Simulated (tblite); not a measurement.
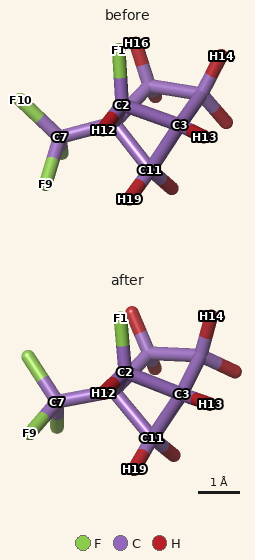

The structure of C7H8F4 before (top) and after (bottom) a relaxation, at one scale.

Style: stick. Shown from a free direction.

Method: GFN2-xTB geometry optimisation, gas phase (tblite 0.8.0). 

What changed between the two?

The atom that moves furthest after the best rigid fit is an F atom (0.58 Å). By element the largest moves are F 0.58 Å, H 0.46 Å, C 0.12 Å. Among the contacts that change: C–C 1.475 → 1.532 Å, C–F 1.394 → 1.344 Å, C–C 1.460 → 1.505 Å, C–C 1.495 → 1.533 Å. Among the angles between lasting bonds that change: F–C–H 115.2° → 107.5°, C–C–H 105.0° → 112.6°, C–C–C 107.4° → 101.5°. After 74 geometry steps the energy has fallen by 68.9 kJ/mol. Cost: 0.57 s on 1 thread of Intel(R) Xeon(R) Platinum 8375C CPU @ 2.90GHz, on a shared host.
